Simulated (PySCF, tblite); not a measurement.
**C4H10Ge2Se: geometry, infrared bands and NMR shifts**

Aim: predict the infrared bands and NMR shifts of C4H10Ge2Se (`C#C[C@](C)([GeH3])[GeH2][SeH]`).

Computed with tblite 0.8.0 and PySCF 2.14.0, with density-fitted response routines of our own, on a single molecule in the gas phase. Atoms count from 0, in the outputs and in this text.

## 1. The molecule as given

17 atoms, charge 0, multiplicity 1; geometry from: force field or distance geometry start.

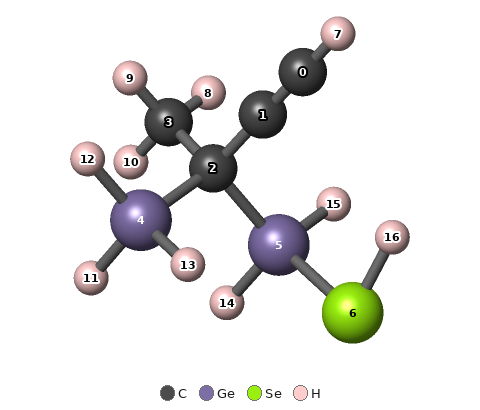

The starting geometry (carbon dark grey, germanium purple, selenium green, hydrogen pink), atoms numbered; sticks join atoms by distance.

## 2. Optimising the geometry with GFN2-xTB

Job settings and geometry (Å):

```
{"job": {"kind": "relax", "xc": "GFN2-xTB", "basis": "xTB"}, "charge": 0, "multiplicity": 1}
C     -0.842100     2.272300    -0.995900
C     -0.613500     1.207800    -0.508100
C     -0.304000    -0.105100     0.109100
C     -1.599400    -0.907100     0.245700
Ge     0.497600     0.177900     1.864200
Ge     0.944200    -1.061100    -1.035400
Se     2.910600     0.215300    -1.340600
H     -1.056400     3.220400    -1.426800
H     -2.064600    -1.086900    -0.737300
H     -2.329400    -0.381300     0.908400
H     -1.381400    -1.904700     0.710200
H      0.855600    -1.195500     2.482700
H     -0.510500     0.921900     2.786000
H      1.787400     1.032200     1.699600
H      1.306900    -2.404500    -0.365900
H      0.290700    -1.323800    -2.399600
H      2.101200     1.334100    -2.006200
```

The run is started by

```
OMP_NUM_THREADS=1 python probes_run.py task.json out
```

The driver reads the jobs from task.json and runs them one after another.

Log:

```text
step      E/eV     max force
  0    -560.85740    1.880
  1    -560.93530    3.792
  2    -561.04490    0.837
  3    -561.06773    0.309
  4    -561.07955    0.243
  5    -561.08950    0.280
  6    -561.09546    0.252
  7    -561.10070    0.191
  8    -561.10443    0.153
  9    -561.10793    0.159
 10    -561.11105    0.166
 11    -561.11409    0.160
 12    -561.11648    0.147
 13    -561.11809    0.102
 14    -561.11933    0.115
 15    -561.12025    0.086
 16    -561.12086    0.057
 17    -561.12143    0.074
 18    -561.12213    0.094
 19    -561.12304    0.091
 20    -561.12396    0.079
 21    -561.12463    0.056
 22    -561.12508    0.054
 23    -561.12561    0.061
 24    -561.12636    0.069
 25    -561.12712    0.084
 26    -561.12767    0.067
 27    -561.12802    0.041
 28    -561.12827    0.045
 29    -561.12852    0.044
 30    -561.12877    0.040
 31    -561.12895    0.033
 32    -561.12908    0.034
 33    -561.12922    0.031
 34    -561.12940    0.030
 35    -561.12962    0.030
 36    -561.12984    0.036
 37    -561.13005    0.036
 38    -561.13026    0.039
 39    -561.13048    0.042
 40    -561.13071    0.045
 41    -561.13091    0.040
 42    -561.13107    0.037
 43    -561.13121    0.028
 44    -561.13137    0.039
 45    -561.13154    0.038
 46    -561.13173    0.040
 47    -561.13194    0.042
 48    -561.13214    0.031
 49    -561.13230    0.034
 50    -561.13242    0.022
 51    -561.13250    0.020
 52    -561.13258    0.025
 53    -561.13269    0.040
 54    -561.13291    0.047
 55    -561.13307    0.035
 56    -561.13326    0.036
 57    -561.13346    0.039
 58    -561.13374    0.059
 59    -561.13413    0.077
 60    -561.13465    0.072
 61    -561.13519    0.046
 62    -561.13562    0.058
 63    -561.13590    0.045
 64    -561.13609    0.039
 65    -561.13620    0.038
 66    -561.13635    0.022
 67    -561.13646    0.027
 68    -561.13657    0.035
 69    -561.13673    0.034
 70    -561.13686    0.022
 71    -561.13693    0.015
 72    -561.13697    0.012
 73    -561.13699    0.014
 74    -561.13703    0.014
 75    -561.13707    0.017
 76    -561.13711    0.017
 77    -561.13715    0.016
 78    -561.13718    0.015
 79    -561.13722    0.015
 80    -561.13725    0.013
 81    -561.13728    0.014
 82    -561.13732    0.015
 83    -561.13735    0.013
 84    -561.13741    0.018
 85    -561.13749    0.023
 86    -561.13759    0.023
 87    -561.13768    0.022
 88    -561.13773    0.018
 89    -561.13776    0.018
 90    -561.13780    0.017
 91    -561.13785    0.026
 92    -561.13790    0.030
 93    -561.13796    0.023
 94    -561.13799    0.017
 95    -561.13802    0.016
 96    -561.13805    0.021
 97    -561.13810    0.030
 98    -561.13817    0.032
 99    -561.13824    0.023
100    -561.13829    0.015
101    -561.13831    0.014
102    -561.13834    0.013
103    -561.13838    0.022
104    -561.13846    0.029
105    -561.13854    0.026
106    -561.13859    0.061
107    -561.13860    0.063
108    -561.13864    0.015
109    -561.13866    0.013
110    -561.13872    0.039
111    -561.13878    0.048
112    -561.13884    0.033
113    -561.13887    0.011
114    -561.13888    0.011
115    -561.13890    0.021
116    -561.13892    0.025
117    -561.13895    0.018
118    -561.13897    0.010
```

Along the way: (not every step is listed)

```tsv
step	energy from step 0 (eV)	largest force (eV/Å)
0	0.0000	1.8804
1	-0.0779	3.7920
2	-0.1875	0.8368
3	-0.2103	0.3094
4	-0.2222	0.2430
5	-0.2321	0.2805
6	-0.2381	0.2519
7	-0.2433	0.1909
8	-0.2470	0.1527
18	-0.2647	0.0936
28	-0.2709	0.0448
38	-0.2729	0.0391
48	-0.2747	0.0307
58	-0.2763	0.0591
68	-0.2792	0.0348
78	-0.2798	0.0146
88	-0.2803	0.0181
98	-0.2808	0.0318
108	-0.2812	0.0152
113	-0.2815	0.0108
114	-0.2815	0.0108
115	-0.2815	0.0214
116	-0.2815	0.0249
117	-0.2816	0.0180
118	-0.2816	0.0101
```

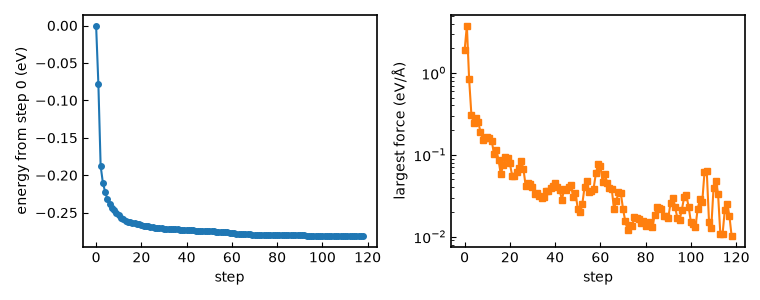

Energy and largest force along the relaxation.

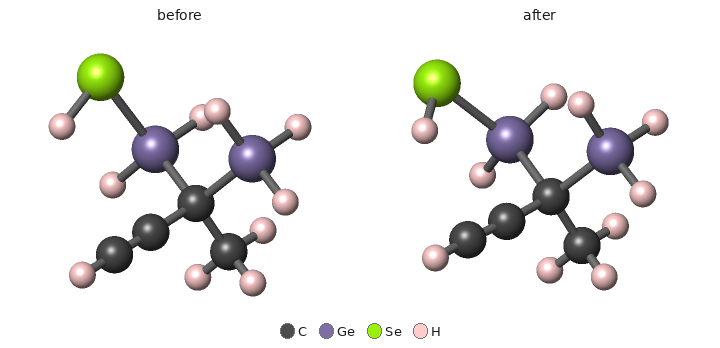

Before and after, at one scale.

Distances of close pairs at the start and the end, largest changes first:

```tsv
bond	before (Å)	after (Å)	change (Å)
Se6–H16	1.533	1.440	-0.093
C2–Ge5	1.945	2.022	+0.077
Ge4–H13	1.556	1.494	-0.061
Ge4–H12	1.555	1.499	-0.057
Ge4–H11	1.548	1.499	-0.049
C1–C2	1.483	1.437	-0.046
Ge5–Se6	2.364	2.321	-0.043
C2–Ge4	1.950	1.993	+0.043
```

The next job starts from the end point, and lists it.

## 3. Vibrational analysis with GFN2-xTB

Job settings and geometry (Å):

```
{"job": {"kind": "ir", "xc": "GFN2-xTB", "basis": "xTB"}, "charge": 0, "multiplicity": 1}
C     -0.671218     2.283227    -0.994262
C     -0.544125     1.209734    -0.471171
C     -0.321126    -0.083615     0.114005
C     -1.621177    -0.876573     0.203258
Ge     0.474621     0.155183     1.925253
Ge     0.991090    -1.086088    -1.052420
Se     2.687909     0.291842    -1.833527
H     -0.837940     3.225933    -1.424505
H     -2.058631    -1.021120    -0.786029
H     -2.345225    -0.345410     0.823871
H     -1.438991    -1.856391     0.646994
H      0.784887    -1.184591     2.522942
H     -0.517163     0.846266     2.810856
H      1.725597     0.970899     1.874138
H      1.631142    -2.245649    -0.309616
H      0.233700    -1.711885    -2.221253
H      1.819652     1.440269    -1.838443
```

Log:

```text
mode    cm-1     km/mol
  1      23.5      0.48
  2      64.2      0.82
  3      95.7      0.13
  4      99.2      0.27
  5     119.8      0.15
  6     146.3      2.01
  7     154.8     16.76
  8     202.6      0.03
  9     218.4      2.26
 10     225.8      0.33
 11     275.3     13.18
 12     321.1      2.83
 13     345.7     12.33
 14     379.5     20.39
 15     456.2     13.31
 16     491.0     44.92
 17     515.1     41.66
 18     539.7     34.87
 19     588.7    172.72
 20     611.1     77.19
 21     661.3     24.07
 22     675.5    262.18
 23     702.6     88.32
 24     763.3    422.99
 25     821.5    205.59
 26     838.6    114.59
 27     844.9    143.24
 28     908.7     28.89
 29    1067.2      3.40
 30    1080.8      2.09
 31    1148.9     25.62
 32    1407.6      3.63
 33    1478.1      1.97
 34    1489.9      7.00
 35    1787.0    347.84
 36    1882.5    408.23
 37    1956.6    167.23
 38    2035.3    134.42
 39    2047.7    539.35
 40    2073.5    421.67
 41    2247.1     22.77
 42    2976.4     38.34
 43    2981.3     33.42
 44    2989.1     12.36
 45    3386.9      7.74
```

Which atoms move in the most intense modes:

```tsv
cm⁻¹	km/mol	atoms
589	172.7	H7 41 %, C2 16 %, H16 11 %, H15 11 %
676	262.2	H16 31 %, H15 24 %, H14 21 %
763	423.0	H11 32 %, H13 29 %, H12 28 %
822	205.6	H14 50 %, H15 43 %
1787	347.8	H15 80 %, H14 19 %
1882	408.2	H14 79 %, H15 19 %
2048	539.4	H12 49 %, H11 46 %
2074	421.7	H13 77 %, H12 13 %
```

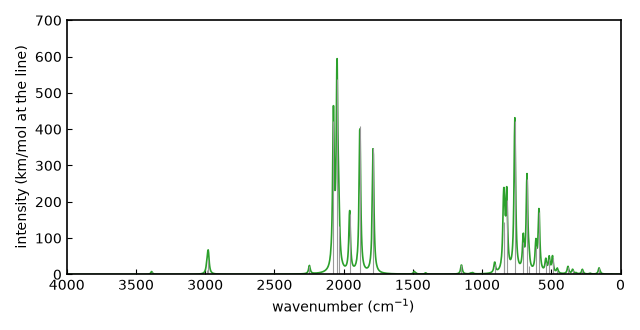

The infrared spectrum from these modes, unscaled. Lines are broadened to a width of 14 cm⁻¹ (Lorentzian).

## 4. NMR shieldings: PBE0/pcSseg-1

The job, as its differences from that of step 3:

```diff
@@ -1,2 +1,2 @@
-{"job": {"kind": "ir", "xc": "GFN2-xTB", "basis": "xTB"}, "charge": 0, "multiplicity": 1}
+{"job": {"kind": "nmr", "xc": "PBE0", "basis": "pcSseg-1"}, "charge": 0, "multiplicity": 1}
 C     -0.671218     2.283227    -0.994262
```

Level: GIAO PBE0/pcSseg-1 NMR shielding, non-relativistic, gas phase.

Log:

```text
coarse grid: 67608 points
cycle   1  E = -6712.1022977529  dE = -1.649e+00  |g| = 1.396e+00  |ddm| = 4.220e+00
cycle   2  E = -6712.0655663244  dE =  3.673e-02  |g| = 1.294e+00  |ddm| = 1.474e+00
cycle   3  E = -6712.2212724720  dE = -1.557e-01  |g| = 2.025e-01  |ddm| = 9.884e-01
cycle   4  E = -6712.2261503147  dE = -4.878e-03  |g| = 7.734e-02  |ddm| = 2.184e-01
cycle   5  E = -6712.2272213718  dE = -1.071e-03  |g| = 3.453e-02  |ddm| = 7.955e-02
cycle   6  E = -6712.2275048603  dE = -2.835e-04  |g| = 4.806e-03  |ddm| = 2.938e-02
cycle   7  E = -6712.2275098277  dE = -4.967e-06  |g| = 1.460e-03  |ddm| = 6.142e-03
final grid: 137704 points
cycle   8  E = -6712.2275399035  dE =  1.564e-07  |g| = 1.891e-03  |ddm| = 5.588e-03
cycle   9  E = -6712.2275391194  dE =  7.841e-07  |g| = 2.698e-03  |ddm| = 4.169e-03
cycle  10  E = -6712.2275404728  dE = -1.353e-06  |g| = 5.176e-04  |ddm| = 2.612e-03
cycle  11  E = -6712.2275405375  dE = -6.467e-08  |g| = 4.682e-05  |ddm| = 4.094e-04
cycle  12  E = -6712.2275405379  dE = -4.557e-10  |g| = 1.353e-05  |ddm| = 5.739e-05
converged SCF energy = -6712.2275405379

GIAO shielding tensors (ppm)
atom      isotropic    diamagn.    paramagn.     s11        s22        s33       span
  0 C      109.409     259.714    -150.306     39.337     50.305    238.584    199.246
  1 C       93.333     260.359    -167.026     -6.745     -6.590    293.335    300.080
  2 C      173.905     244.461     -70.556    161.376    176.444    183.896     22.520
  3 C      162.768     244.436     -81.668    149.336    152.948    186.021     36.686
  4 Ge    1515.467    2755.388   -1239.921   1423.128   1442.616   1680.657    257.529
  5 Ge    1394.154    2754.262   -1360.107   1253.304   1407.849   1521.310    268.006
  6 Se    2317.779    3000.312    -682.533   2131.589   2191.122   2630.626    499.037
  7 H       29.864      34.676      -4.812     23.822     25.129     40.641     16.819
  8 H       29.888      29.149       0.740     24.591     27.895     37.179     12.588
  9 H       29.680      29.131       0.549     24.496     27.264     37.280     12.783
 10 H       30.393      30.116       0.277     25.810     27.503     37.868     12.058
 11 H       27.947      29.630      -1.683     20.774     23.505     39.562     18.788
 12 H       27.934      29.169      -1.235     21.083     22.881     39.838     18.755
 13 H       27.654      29.031      -1.377     19.760     25.222     37.980     18.220
 14 H       26.789      28.884      -2.096     20.253     21.987     38.127     17.874
 15 H       26.675      28.458      -1.783     18.686     22.315     39.024     20.338
 16 H       30.683      30.794      -0.111     18.412     27.280     46.358     27.947
```

Wall time 2.1 min (1 thread of Arm Neoverse N1, shared host); peak memory 1.1 GiB.

The references, computed at this level on geometries of the same kind, shield at (ppm): 1H TMS 31.72, 13C TMS 186.9, 77Se Me2Se 1758, 73Ge GeMe4 1331. Their shielding less the atom's gives the shift. The references are single molecules in the gas phase. Atoms listed in one row are averaged.

```tsv
atoms	environment	σ (ppm)	δ (ppm)
C1	alkyne carbon	93.3	93.6
C0	terminal alkyne carbon	109.4	77.5
C3	methyl carbon	162.8	24.2
C2	propargylic fully substituted sp3 carbon bonded to 2 Ge	173.9	13.0
H15	hydrogen on a germanium bonded to C, Se	26.67	5.04
H14	hydrogen on a germanium bonded to C, Se	26.79	4.93
H11, H12, H13	hydrogen on a germanium bonded to C	27.85	3.87
H7	hydrogen on a terminal alkyne carbon	29.86	1.85
H8, H9, H10	hydrogen on a methyl carbon	29.99	1.73
H16	hydrogen on a selenium bonded to Ge	30.68	1.03
Ge5	germanium bonded to C, Se, 2 H	1394	-63
Ge4	germanium bonded to C, 3 H	1515	-185
Se6	selenium bonded to Ge, H	2318	-559
```

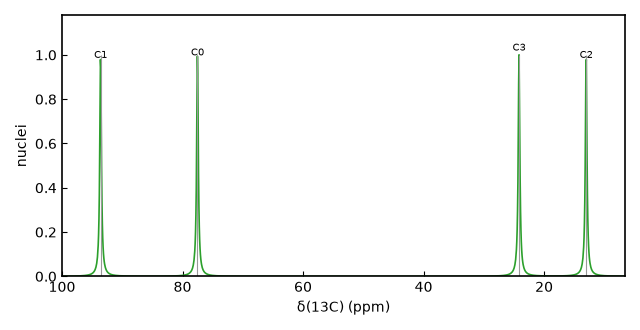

13C lines at the computed shifts, without couplings. Lines are broadened to a width of 0.32 ppm (Lorentzian).

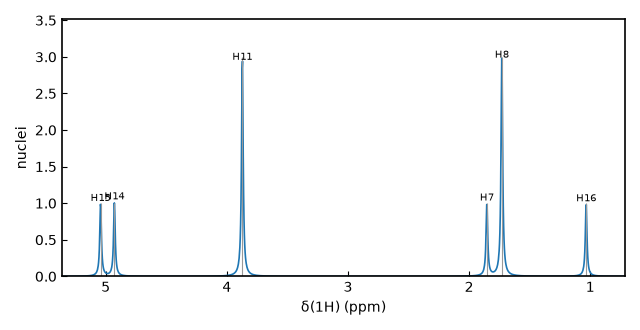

1H lines at the computed shifts, without couplings. Lines are broadened to a width of 0.02 ppm (Lorentzian).

The run also stored atomic charges by several schemes (e):

```tsv
atoms	Mulliken	IAO	Hirshfeld	ESP fit
C0	-0.42	-0.28	-0.12	-0.49
C1	0.54	-0.03	-0.05	0.16
C2	-1.10	-0.40	-0.11	-0.16
C3	-0.12	-0.40	-0.12	-0.63
Ge4	0.36	0.49	0.30	0.27
Ge5	0.50	0.52	0.29	0.14
Se6	-0.36	-0.21	-0.10	-0.23
```

Hirshfeld charges:

C0 -0.12; C1 -0.05; C2 -0.11; C3 -0.12; Ge4 0.30; Ge5 0.29; Se6 -0.10; H7 0.09; H8 0.04; H9 0.04; H10 0.04; H11 -0.07; H12 -0.07; H13 -0.06; H14 -0.07; H15 -0.07; H16 0.02

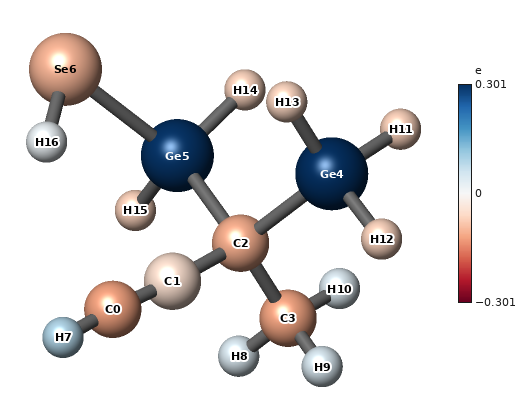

Hirshfeld charges, as colours on the atoms.

Mayer bond orders: C0–C1 2.46, C1–C2 0.80, C2–C3 1.01, C2–Ge4 0.81, C2–Ge5 0.80, Ge5–Se6 1.02.

## 5. Summary of results

```
                                                              quantity                                   value
                             strongest single infrared mode (GFN2-xTB)                   2048 cm⁻¹, 539 km/mol
                                          zero-point energy (GFN2-xTB)                           65.9 kcal/mol
                                13C shifts against TMS (PBE0/pcSseg-1)              93.6, 77.5, 24.2, 13.0 ppm
1H shifts against TMS (PBE0/pcSseg-1, means over atoms taken as alike)  5.04, 4.93, 3.87, 1.85, 1.73, 1.03 ppm
                             73Ge shifts against GeMe4 (PBE0/pcSseg-1)                           -63, -185 ppm
                             77Se shifts against Me2Se (PBE0/pcSseg-1)                                -559 ppm
```

The optimisation took 118 steps and gained 0.282 eV; among the close pairs (by a distance rule), Se6–H16 changed most, from 1.533 to 1.440 Å. All 45 modes are real, so the xTB geometry is a minimum. The strongest single mode, at 2048 cm⁻¹, moves mainly H12 and H11. Unscaled tight-binding wavenumbers are off by several per cent, some by more. Its intensities can rank the bands wrongly. At PBE0/pcSseg-1: The largest span, 499 ppm, is at Se6, where the paramagnetic term is -683 ppm. Spin-orbit coupling is left out, which matters for shieldings and couplings at and beside the heavy atoms.
